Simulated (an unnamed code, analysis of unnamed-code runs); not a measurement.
# A defect in a sheet: V_Sn in monolayer SnSe2

We look for the structure, spin, formation energy and gap states of neutral V_Sn in monolayer SnSe2. Model: a cell of 27 host atoms with 1 Sn taken out.

Method: plane-wave PAW DFT, LDA; supercells relaxed in a periodic cell with vacuum, the primitive cell and the final single points with the Coulomb interaction cut along the normal, in the unnamed code.

**1. Set-up**

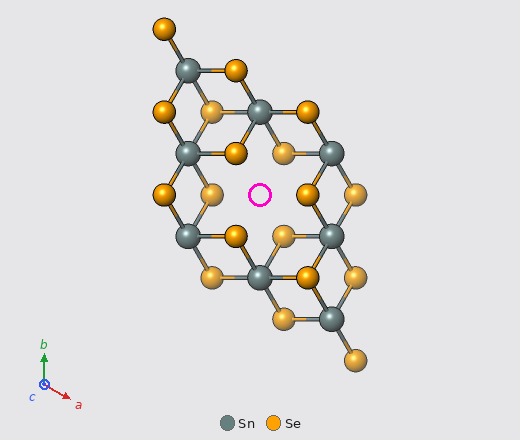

The starting structure, seen from above (tin teal, selenium orange). A ring marks the centre wherever it is empty.

The cell holds 26 atoms: 8 Sn and 18 Se. Cell: a = 11.308 Å, b = 11.308 Å, c = 33.000 Å, α = 90.0°, β = 90.0°, γ = 120.0°. It derives from SnSe2 (SnSe2 monolayer (from P-3m1)), repeated 3×3×1. Vacuum lies along c. Nearest the centre at fractional (0.444, 0.556, 0.500): Se16 at 2.69 Å, Se17 at 2.69 Å, Se6 at 2.69 Å, Se25 at 2.69 Å, Se13 at 2.69 Å, Se14 at 2.69 Å, Sn15 at 3.77 Å, Sn4 at 3.77 Å.

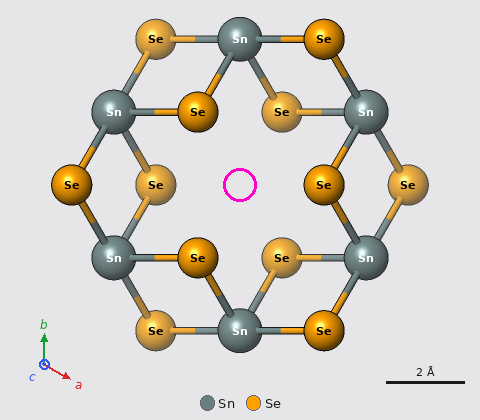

The atoms within 5 Å of the centre. A ring marks the centre wherever it is empty.

Coordinates:

```xyz
26
Lattice="11.3079 0.0000 0.0000 -5.6540 9.7929 0.0000 0.0000 0.0000 33.0000" Properties=species:S:1:pos:R:3
Sn    0.0000    2.1762   16.5000
Se    0.0000    0.0000   18.0785
Se    1.8847    1.0881   14.9215
Sn   -1.8847    5.4405   16.5000
Se   -1.8847    3.2643   18.0785
Se    0.0000    4.3524   14.9215
Sn   -3.7693    8.7048   16.5000
Se   -3.7693    6.5286   18.0785
Se   -1.8847    7.6167   14.9215
Sn    3.7693    2.1762   16.5000
Se    3.7693    0.0000   18.0785
Se    5.6540    1.0881   14.9215
Se    1.8847    3.2643   18.0785
Se    3.7693    4.3524   14.9215
Sn    0.0000    8.7048   16.5000
Se    0.0000    6.5286   18.0785
Se    1.8847    7.6167   14.9215
Sn    7.5386    2.1762   16.5000
Se    7.5386    0.0000   18.0785
Se    9.4233    1.0881   14.9215
Sn    5.6540    5.4405   16.5000
Se    5.6540    3.2643   18.0785
Se    7.5386    4.3524   14.9215
Sn    3.7693    8.7048   16.5000
Se    3.7693    6.5286   18.0785
Se    5.6540    7.6167   14.9215
```

The cell's shortest repeat is 11.3 Å.

**2. The perfect sheet**

One layer is cut from the bulk crystal and relaxed, atoms and in-plane cell, with the Coulomb interaction cut along the normal so that the layer doesn't feel its images.

The input, cell/input.yaml:

```yaml
crystal:
  lattice:
    - [3.811, 0.0, 0.0]
    - [-1.9055, 3.300423, 0.0]
    - [0.0, 0.0, 27.055728]
  atoms:
    - { symbol: Sn, position: [0.3333333, 0.6666667, 0.5] }
    - { symbol: Se, position: [0.0, 0.0, 0.556471] }
    - { symbol: Se, position: [0.6666667, 0.3333333, 0.443529] }
  periodic: [true, true, false]
basis:
  ecutwfc: 420
  xc_grid: 2
hamiltonian:
  xc: lda
kpoints:
  mp_grid: { grid: [10, 10, 1] }
scf:
  occupations: { method: fermi_dirac, width: 0.02 }
  max_iter: 80
relax:
  f_tol: 0.005
  max_steps: 60
  cell: {}
output:
  forces: true
checkpoint:
  write: "../cell.run"
  compress: false
  write_wavefunctions: false
  write_every: 100000
```

Launch:

```
$ dft run input.yaml --threads 4 --pin off --max-ram 10362MiB --backend cpu --events-out ev --progress --plain --runs-dir out
```

Numbers of over 12 decimals in the logs are rounded to 6 here.

Output:

```text
[... repeated set-up lines and file paths are left out, and long positions are rounded to six places ...]
Warning: crystal.periodic: the lattice vector that does not repeat stood 0.000° off the slab's normal, 27.056 Å along it as the deck builds it. [...]
crystal.periodic: the lattice vector that does not repeat stood 0.000° off the slab's normal, 27.056 Å along it as the deck builds it. [...]
Engine: dft, aarch64-unknown-linux-gnu
Pseudopotentials: kind: paw
Pseudopotential: Sn, paw, valence charge 14, recommended cutoff 420 eV (normal), Sn.paw
Pseudopotential: Se, paw, valence charge 16, recommended cutoff 420 eV (normal), Se.paw
Functional definition: SPW92
  exchange = slater_x
  correlation = pw_c
Crystal: 3 atoms, lattice volume = 376.224 Å³
Basis set: ecut = 420 eV, 7335 PW (Γ), exchange–correlation on 54×54×400 points (8 copies of the dense FFT grid, shifted against one another)
Bands: 28, of which v1, the nominal top of the filled ones, is band 23 counted from 1 (22 counted from 0)
Symmetry: 12 space group operations
Space group: P-3m1 (ITA 164), of the structure as read, at distance tolerance 7.2e-5 Å
k-points: 14 of 100
Non-local potential: Sn, projectors of the file, l = 0: 2, l = 1: 2, l = 2: 2, l = 3: 2
Non-local potential: Se, projectors of the file, l = 0: 2, l = 1: 2, l = 2: 3, l = 3: 1
PAW form: soft (Blöchl's): semilocal exchange-correlation on the pseudo side does not see the compensation charge
PAW frozen core: Sn, regenerated for the run's functional, and the local potential with it (the file was generated under x = pbe(κ = 0.804, μ = 0.219515), c = pbe(β = 0.066725))
PAW frozen core: Se, regenerated for the run's functional, and the local potential with it (the file was generated under x = pbe(κ = 0.804, μ = 0.219515), c = pbe(β = 0.066725))
PAW one-centre angular grid: Sn, 590 points (default); XC on 64 Gauss nodes
PAW one-centre angular grid: Se, 590 points (default); XC on 64 Gauss nodes
Initial density: superposition of atomic densities (neutral atoms: chi_scale 0, normalization atom), corrected by the library's trained network
Initial wavefunctions: pseudopotential atomic-orbital guess
Functional: x = slater, c = lda
SCF iter   1: F=—  HF=-16646.848548 eV  |F-HF|=—  |Δ(HF+E_count)|=         —  Δρ=2.65e-3  dr2=1.38e-2  ethr=1.77e-3  ⟨swp⟩=16.1  Hψ=2821  notcnv=0
preconditioner: auto → Resta (q_TF=auto, 1.922 Å⁻¹)  ε∞=1.6  [insulator: Δε(μ)=0.830 eV  Ē_g=9.861 eV  σ=0.020 eV  W_gap=1.00  n_scr=36 (ndim 8)  ℏωp=7.7 eV  f_vac=0.776  D(μ)=0.00/eV (n_scr^D=0)  ε∞_Penn≈1.6  vacuum switching on, ρ_ref=7.1e-3 e/Å³]
SCF iter   2: F=—  HF=-16646.843389 eV  |F-HF|=—  |Δ(HF+E_count)|=   5.16e-3  Δρ=1.10e-3  dr2=2.24e-3  ethr=3.01e-5  ⟨swp⟩=3.4  Hψ=876  notcnv=0  defer=13
[...]
relax step   2: F+E_penalty+E_count = -16646.75668053 eV  Δ(F+E_penalty+E_count) = +8.686e-2 eV  max|allowed force component| = 9.948e-1 eV/Å  Δτ_max = 0.1617 Å  P = -0.909 N/m  Ω = 363.723 Å³  energy of the carried Pulay correction = +7.868e-4 eV  fix = [c, alpha, beta]  (7 SCF iters, dr2 threshold 3.00e-7 eV, rejected (line search))
[...]
relax step   5: F+E_penalty+E_count = -16646.86506286 eV  Δ(F+E_penalty+E_count) = -2.312e-4 eV  max|allowed force component| = 1.432e-4 eV/Å  Δτ_max = 0.0001 Å  P = +0.002 N/m  Ω = 368.035 Å³  energy of the carried Pulay correction = +5.124e-4 eV  fix = [c, alpha, beta]  reactions: c +0.000 N/m  (4 SCF iters, dr2 threshold 3.30e-8 eV, accepted)
[...]
relax step   6: F+E_penalty+E_count = -16646.86458420 eV  Δ(F+E_penalty+E_count) = +4.787e-4 eV  max|allowed force component| = 1.863e-4 eV/Å  Δτ_max = 0.0000 Å  P = +0.000 N/m  Ω = 368.035 Å³  fix = [c, alpha, beta]  reactions: c +0.000 N/m  stress off target by 1.42e-4 N/m on what of the cell is left free  SCF on the basis re-selected at this cell (its energy is not comparable with the rows above)  (5 SCF iters)
basis re-selected at this cell: Δ(F+E_penalty+E_count) = +4.787e-4 eV, ΔP = -0.002 N/m vs the last step (what re-selecting the basis moved, of the pressure what is left beyond the Pulay correction that the steps carried, after the strain that the cell walked [...]
SCF converged after 5 iterations
Free energy (F): -16646.864584 eV
Harris-Foulkes:  -16646.864584 eV  (|F-HF|=1.49e-10)
Internal energy: -16646.864584 eV  (E = F + TS)
E sigma→0 (E₀):  -16646.864584 eV
Fermi energy:    -5.770659 eV
--- Per-component energies (eV) ---
  E_band       = -1513.344167
  E_kinetic    = 427.964143
  E_local      = -96978.110490  (includes V_loc(G=0)·N_el)
  E_nonlocal   = -1205.026369
  E_hartree    = 48235.847939
  E_xc         = -585.069146
  E_vxc        = -294.555936  (∫ρ·V_xc dr)
  E_paw        = -7653.389588  (= ΣΔE_a)
  E_vpaw       = 64.690495  (= ΣTr[D̂ρ^β])
  E_aug_tail   = -0.001243  (compensation charges beyond the density's cutoff)
  E_ewald      = 41106.060547
  E_core_change = 4.859623  (= ΣΔE_core)
  E_smearing   = -0.000000  (= −TS)
  E_closure    = -0.000000  (closes the sum)
  Σ components = -16646.864584   (vs F -16646.864584, Δ=0.00e0)
--- Forces (eV/Å), atoms counted from 1 ---
  atom   1  Sn     0.00000000     0.00000000     0.00000000
  atom   2  Se    -0.00000000     0.00000000     0.00018630
  atom   3  Se    -0.00000000    -0.00000000    -0.00018630
  max |Σ_I F_I| component: 9.25e-18 eV/Å
--- 2D stress c σ (N/m, compression-positive) ---
        0.000142      -0.000000       0.000000
       -0.000000       0.000142       0.000000
        0.000000       0.000000       0.000000
  P = ½ c Tr σ = 0.0001 N/m
--- Relaxed structure (5 steps of the walk, 4 accepted, 1 SCFs on fresh bases) ---
  F+E_penalty+E_count = -16646.86458420 eV   max|allowed force component| = 1.863e-4 eV/Å   (the final SCF, on the basis selected at the relaxed cell)
  cell:  # Å, volume = 368.0354 Å³
    - [3.769300, 0.0, 0]
    - [-1.884650, 3.264310, 0]
    - [0, 0, 29.911456]
  atoms:
    - { symbol: Sn, position: [0.333333, 0.666667, 0.452264] }
    - { symbol: Se, position: [4.919854519545048e-19, 0, 0.505037] }
    - { symbol: Se, position: [0.666667, 0.333333, 0.399490] }
```

Elapsed: 12 s, on 4 threads of Arm Neoverse V2, shared host; peak memory 0.69 GiB; 45 s of CPU time.

The in-plane vectors went from 3.811 and 3.811 Å, as in the bulk, to 3.769 and 3.769 Å; the layer is 3.16 Å thick between its outer atoms.

**3. Does the sheet stay flat and symmetric?**

The defect-free supercell is relaxed from atoms displaced by 0.08 Å at random. A buckling or a charge-density wave of the sheet itself would otherwise be counted to the defect.

The input, pristine.relax/input.yaml:

```yaml
crystal:
  lattice:
    - [11.3079005204, 0.0, 0.0]
    - [-5.6539502602, 9.7929291142, 0.0]
    - [0.0, 0.0, 15.0]
  atoms:
    - { symbol: Sn, position: [0.1111111111, 0.2222222222, 0.5] }
    - { symbol: Se, position: [0.0, 0.0, 0.6052352226] }
    - { symbol: Se, position: [0.2222222222, 0.1111111111, 0.3947647774] }
    - { symbol: Sn, position: [0.1111111111, 0.5555555556, 0.5] }
[... 17 atom lines left out ...]
    - { symbol: Sn, position: [0.7777777778, 0.5555555556, 0.5] }
    - { symbol: Se, position: [0.6666666667, 0.3333333333, 0.6052352226] }
    - { symbol: Se, position: [0.8888888889, 0.4444444444, 0.3947647774] }
    - { symbol: Sn, position: [0.7777777778, 0.8888888889, 0.5] }
    - { symbol: Se, position: [0.6666666667, 0.6666666667, 0.6052352226] }
    - { symbol: Se, position: [0.8888888889, 0.7777777778, 0.3947647774] }
basis:
  ecutwfc: 420
  xc_grid: 2
hamiltonian:
  xc: lda
kpoints:
  mp_grid: { grid: [2, 2, 1] }
scf:
  occupations: { method: fermi_dirac, width: 0.01 }
  max_iter: 80
output:
  forces: true
relax:
  f_tol: 0.015
  max_steps: 100
  random_displacement: { amplitude: 0.08, seed: 2001 }
```

Output:

```text
[...]
Crystal: 27 atoms, lattice volume = 1661.062 Å³
Basis set: ecut = 420 eV, 32409 PW (Γ), exchange–correlation on 160×160×216 points (8 copies of the dense FFT grid, shifted against one another)
Bands: 249, of which v1, the nominal top of the filled ones, is band 207 counted from 1 (206 counted from 0)
Symmetry: 1 space group operations
k-points: 4
[...]
SCF iter   1: F=—  HF=-149820.943110 eV  |F-HF|=—  |Δ(HF+E_count)|=         —  Δρ=3.78e-3  dr2=1.38e-1  ethr=1.77e-3  ⟨swp⟩=7.8  Hψ=4189  notcnv=0  defer=61
[...]
SCF iter   8: F=-149820.901100 eV  HF=-149820.901101 eV  |F-HF|=1.23e-6  |Δ(HF+E_count)|=   1.26e-6  Δρ=6.82e-6  dr2=2.10e-6  ethr=1.36e-9  ⟨swp⟩=4.0  Hψ=2916  notcnv=0
SCF 1 converged in 8 iterations: F = -149820.901100 eV  dr2 = 2.10e-6
[...]
- { symbol: Sn, position: [0.110309, 0.556299, 0.500220] }
    - { symbol: Se, position: [-0.000823, 0.334032, 0.605343] }
    - { symbol: Se, position: [0.221370, 0.445193, 0.394981] }
    - { symbol: Sn, position: [0.110330, 0.889640, 0.500171] }
    - { symbol: Se, position: [-0.000738, 0.667469, 0.605404] }
    - { symbol: Se, position: [0.221382, 0.778475, 0.394998] }
    - { symbol: Sn, position: [0.443656, 0.222988, 0.500137] }
    - { symbol: Se, position: [0.332562, 0.000761, 0.605310] }
    - { symbol: Se, position: [0.554762, 0.111875, 0.394969] }
    - { symbol: Sn, position: [0.443644, 0.556297, 0.500100] }
[...]
- { symbol: Sn, position: [0.443645, 0.889633, 0.500123] }
[...]
- { symbol: Sn, position: [0.776972, 0.222969, 0.500155] }
[...]
- { symbol: Sn, position: [0.776991, 0.556317, 0.500286] }
    - { symbol: Se, position: [0.665830, 0.334018, 0.605367] }
    - { symbol: Se, position: [0.888087, 0.445247, 0.395056] }
    - { symbol: Sn, position: [0.776984, 0.889639, 0.500158] }
    - { symbol: Se, position: [0.665808, 0.667430, 0.605352] }
    - { symbol: Se, position: [0.888087, 0.778476, 0.395039] }
[key lines of the parts left out:]
SCF converged after 6 iterations
Free energy (F): -149821.644921 eV
Fermi energy:    0.042547 eV
```

Elapsed: 2.1 min, on 4 threads; peak memory 6.4 GiB; 8.4 min of CPU time.

A first try of the k-points missed the dense mesh's energy by 167 meV an atom, so the mesh was refined. At a 2×2×1 Γ-centred mesh the symmetric supercell lies within 6 meV an atom of the primitive cell's dense mesh.

It returns to the energy of the symmetric cell, so the symmetric sheet is kept as the host.

**4. Band edges against the vacuum level**

With the interaction cut along the normal, the potential far from the sheet is the zero of energy, so band edges and defect states of different cells share one scale, as long as a cell has no dipole along the normal.

The input, host/input.yaml:

```yaml
crystal:
  lattice:
    - [3.7693001735, 0.0, 0.0]
    - [-1.8846500867, 3.2643097047, 0.0]
    - [0.0, 0.0, 33.0]
  atoms:
    - { symbol: Sn, position: [0.3333333333, 0.6666666667, 0.5] }
    - { symbol: Se, position: [0.0, 0.0, 0.5478341921] }
    - { symbol: Se, position: [0.6666666667, 0.3333333333, 0.4521658079] }
  periodic: [true, true, false]
basis:
  ecutwfc: 420
  xc_grid: 2
hamiltonian:
  xc: lda
kpoints:
  mp_grid: { grid: [6, 6, 1] }
  band_path: { path: [VBM, CBM], npoints: 1 }
scf:
  occupations: { method: fixed }
  max_iter: 80
output:
  forces: true
  eigenvalues: true
  write_potential: true
  volumetric_format: npy
```

Output:

```text
[...]
Crystal: 3 atoms, lattice volume = 406.037 Å³
Basis set: ecut = 420 eV, 7995 PW (Γ), exchange–correlation on 54×54×450 points (8 copies of the dense FFT grid, shifted against one another)
Bands: 28, of which v1, the nominal top of the filled ones, is band 23 counted from 1 (22 counted from 0)
Symmetry: 12 space group operations
[...]
k-points: 7 of 36
[...]
SCF iter   1: F=—  HF=-16646.855568 eV  |F-HF|=—  |Δ(HF+E_count)|=         —  Δρ=2.49e-3  dr2=1.26e-2  ethr=1.77e-3  ⟨swp⟩=7.1  Hψ=873  notcnv=0  defer=20
[...]
SCF iter   7: F=-16646.849441 eV  HF=-16646.849441 eV  |F-HF|=7.01e-8  |Δ(HF+E_count)|=   1.38e-7  Δρ=1.51e-6  dr2=1.00e-8  ethr=2.17e-10  ⟨swp⟩=32.0  Hψ=2291  notcnv=0
SCF 1 converged in 7 iterations: F = -16646.849441 eV  dr2 = 1.00e-8
[...]
NSCF: frozen V_eff on 7 k-points
[...]
WARN: The input density's exchange-correlation potential varies sharply where the density is thin. Do not read a vacuum level from v_tot or v_xc, or from such a field of the output density. [...]
SCF converged after 7 iterations
Free energy (F): -16646.849441 eV
[...]
Internal energy: -16646.849441 eV  (E = F + TS)
E sigma→0 (E₀):  -16646.849441 eV
Fermi energy:    -6.126372 eV
[...]
--- Forces (eV/Å), atoms counted from 1 ---
  atom   1  Sn    -0.00000000     0.00000000     0.00000000
  atom   2  Se     0.00000000     0.00000000    -0.00999259
  atom   3  Se    -0.00000000    -0.00000000     0.00999259
  max |Σ_I F_I| component: 4.63e-18 eV/Å
--- Band table (eV; the first three rows and the last of 7) ---
[...]
[... further k-points left out ...]
  ° read free of the cell's end (the report's vacuum.weakly_bound_levels)
```

The job ended after 6 s (4 threads; peak memory 0.66 GiB; 21 s of CPU time).

The column dr2 measures how far the density is from self-consistency, as an energy; F and HF (Harris–Foulkes) agree once it is small.

The band edges were searched for over the zone, on the density of this mesh. The valence top lies 6.11 eV and the conduction bottom 5.43 eV below the vacuum level: a gap of 0.68 eV.

(Continued in part 2 of 2.)

[Logs are printed without paths, hosts, clocks, repeated set-up lines and the standing remarks that a program may print on its own settings, such as how far it seeks lower states.]

[Hosts, paths, dates, database ids (printed as entryN), source tags and the programs' standing remarks are cut or masked in the printed files.]

[Maps of the electrostatic potential energy from the unnamed code leave out the sawtooth potential of an applied field or a dipole correction, so their vacuum need not be flat.]
